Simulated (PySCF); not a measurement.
C$_{4}$H$_{7}$AlF$_{3}$N

```xyz
16

F     3.1806   -0.2714   -1.0953
Al    3.0604   -0.8920    0.4469
N     1.6623    0.4349    1.0549
C     0.7000    0.8421    0.5833
C    -0.5001    1.2892   -0.0518
C    -1.3729    0.0778   -0.4269
C    -2.1131   -0.4562    0.7931
F    -1.2597   -0.7519    1.7970
F    -2.9503    0.4952    1.2822
H     2.1702   -2.1610    0.5201
H     4.2574   -0.7046    1.3881
H    -0.2087    1.8370   -0.9522
H    -1.0494    1.9648    0.6113
H    -2.1169    0.3778   -1.1654
H    -0.7541   -0.7199   -0.8408
H    -2.7134   -1.3528    0.5790
```

Geometry: GFN2-xTB.

Computed with PBE0/pcSseg-1, SCF density, gas phase, non-relativistic (PySCF).

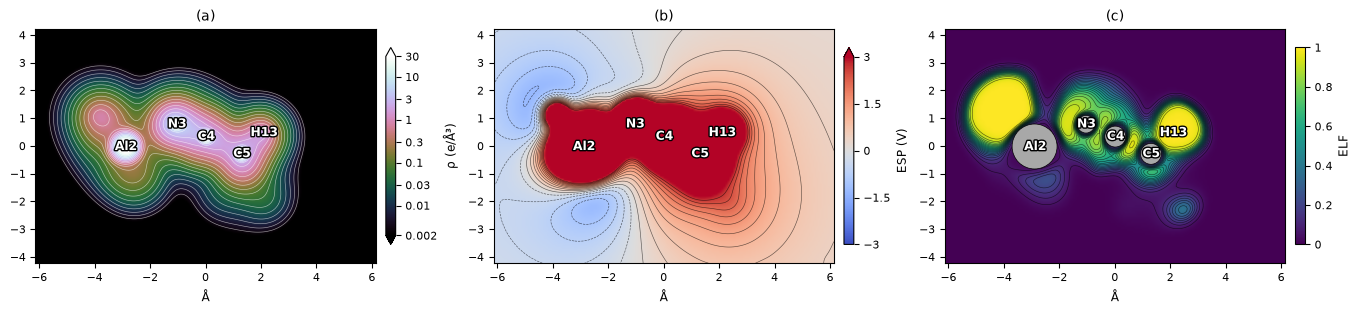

Figure 1. (a) total electron density; (b) molecular electrostatic potential; (c) electron localisation function on the plane of atoms Al2, N3 and C4. Grey discs cover the atomic cores in the ELF map.

### What do the fields say about this system?

- The section cuts through Al, N, C and H sites.
- C–N (1.15 Å): ρ is about 3.5 e/Å³ halfway; the ELF peaks at about 0.85 between the atoms: a multiple bond.
- C–C (1.43 Å): ρ is about 1.9 e/Å³ halfway; the ELF peaks at about 0.95 between the atoms (a covalent bond).
- Al–N (2.02 Å): ρ is about 0.42 e/Å³ halfway; the ELF peaks at about 0.95 in the valence shell of N, 0.7 Å from its nucleus, and is about 0.60 at the midpoint.
- C–H (1.09 Å): the density is about 2 e/Å³ at the midpoint; the ELF climbs to about 1 towards the hydrogen, as it does in any bond to H; an ordinary covalent bond to hydrogen.
- In this plane, outside the dense part of the molecule, the potential is most negative (−1.3 V) near H11, which lies off the plane.

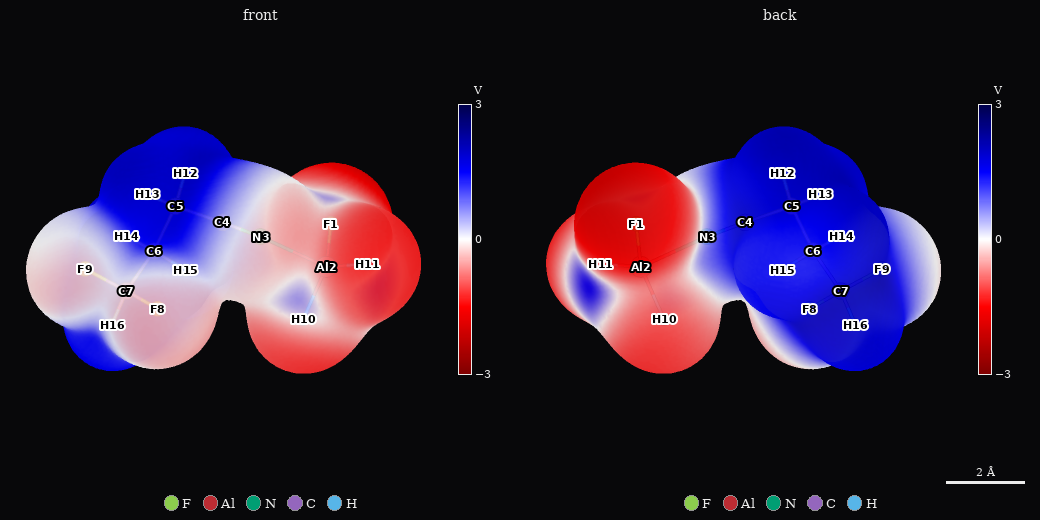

Figure 2. The electrostatic potential painted on the density surface at 0.002 e/bohr³, seen from the front and from behind; red is negative and blue positive.

### Where is the surface potential most negative and most positive?

The most negative region (about −2.0 V) lies over F1, the most positive (about +2.1 V) over C5, C7 and H12.

Timing: the PBE0/pcSseg-1 NMR shielding run behind this (16 atoms in its input) took 46 s on one thread of Intel Xeon Platinum 8375C, with a peak memory of 0.9 GiB. The host was shared with other jobs, which can slow a run.
